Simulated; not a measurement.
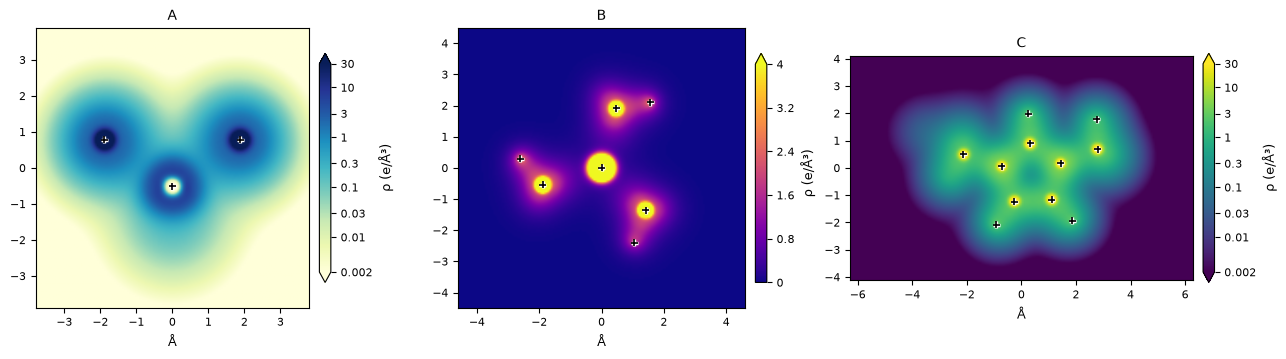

The total electron density of 3 systems, each on a plane through atoms (crosses mark nuclei in the plane).

Level of theory: RKS PBE0-D4/def2-TZVP.

System 1: Cl$_{3}$STa (TaSCl3), the plane of atoms Cl4, Ta1 and Cl5. Geometry: r2SCAN-D4/def2-SVP; core potentials replace the inner electrons of Ta.

```xyz
5

Ta   -0.0004    0.0001   -0.0113
S     0.0105   -0.0163    2.1410
Cl    2.1765    0.0099   -0.7205
Cl   -1.0971    1.8917   -0.6902
Cl   -1.0895   -1.8853   -0.7190
```

System 2: C$_{8}$H$_{15}$N$_{2}$···C$_{2}$N$_{3}$ (SMILES CCCCn1cc[n+](C)c1.N#C[N-]C#N), the plane of atoms C6, N5 and C10. Geometry: r2SCAN-D4/def2-SVP.

```csv
atom,x (Å),y (Å),z (Å)
C,-4.0142,-1.4474,0.4586
C,-2.8852,-0.4236,0.4652
C,-2.2020,-0.2857,-0.8932
C,-1.0886,0.7534,-0.9377
N,0.0117,0.4412,-0.0172
C,0.3065,1.0722,1.1742
C,1.4663,0.5220,1.6470
N,1.8444,-0.4487,0.7423
C,3.0783,-1.2205,0.8192
C,0.9605,-0.4705,-0.2630
H,-4.7966,-1.1739,-0.2679
H,-4.4904,-1.5297,1.4475
H,-3.6425,-2.4478,0.1825
H,-3.2764,0.5640,0.7746
H,-2.1357,-0.7050,1.2281
H,-1.8008,-1.2642,-1.2171
H,-2.9426,0.0008,-1.6606
H,-0.6233,0.8351,-1.9357
H,-1.4607,1.7476,-0.6474
H,-0.3131,1.8748,1.5655
H,2.0849,0.7736,2.5036
H,3.1954,-1.7914,-0.1099
H,3.0344,-1.9078,1.6760
H,3.9079,-0.5021,0.9243
H,1.0395,-1.0589,-1.1740
N,4.1221,1.7245,0.6171
C,3.6626,1.9191,-0.4545
N,3.1804,2.1937,-1.6331
C,2.2977,1.4462,-2.2207
N,1.4795,0.8091,-2.7934
```

System 3: C$_{3}$H$_{9}$Al, the plane of atoms Al1, C6 and H9. Geometry: PBE-D4/def2-SVP.

```tsv
atom	x (Å)	y (Å)	z (Å)
Al	-0.0003	0.0004	-0.0095
C	1.9730	-0.0215	-0.0156
H	2.4108	-1.0400	-0.0597
H	2.3748	0.4749	0.8957
H	2.3782	0.5575	-0.8746
C	-0.9683	1.7198	-0.0054
H	-1.5805	1.8233	0.9181
H	-1.6896	1.7758	-0.8502
H	-0.3074	2.6087	-0.0672
C	-1.0051	-1.6979	0.0116
H	-2.1067	-1.5700	-0.0161
H	-0.7601	-2.2890	0.9219
H	-0.7189	-2.3420	-0.8490
```

Which map belongs to which system?

Answer. Panel A is system 1, Cl$_{3}$STa: the plane holds Ta and Cl. Ta–Cl (2.29 Å): ρ at the midpoint is about 0.71 e/Å³. Panel B is system 3, C$_{3}$H$_{9}$Al: the plane holds Al, C and H. C–Al (1.97 Å): ρ at the midpoint is about 0.7 e/Å³. Panel C is system 2, C$_{8}$H$_{15}$N$_{2}$···C$_{2}$N$_{3}$: the plane holds C, N and H. C–C (1.37 Å): ρ is about 2.2 e/Å³ halfway.

Run times: 3 timed runs behind this (PBE0-D4/def2-TZVP single point; inputs of 5 to 30 atoms) took 1.9 to 45 s of wall time each, on 4 threads of AMD EPYC 7R43 or Arm Neoverse V1. Launch command of the longest: `dft run in.yaml --threads 4 --pin off --events-out ev --progress --plain --max-ram 6963MiB`. The hosts were shared with other jobs. The program was a development build.
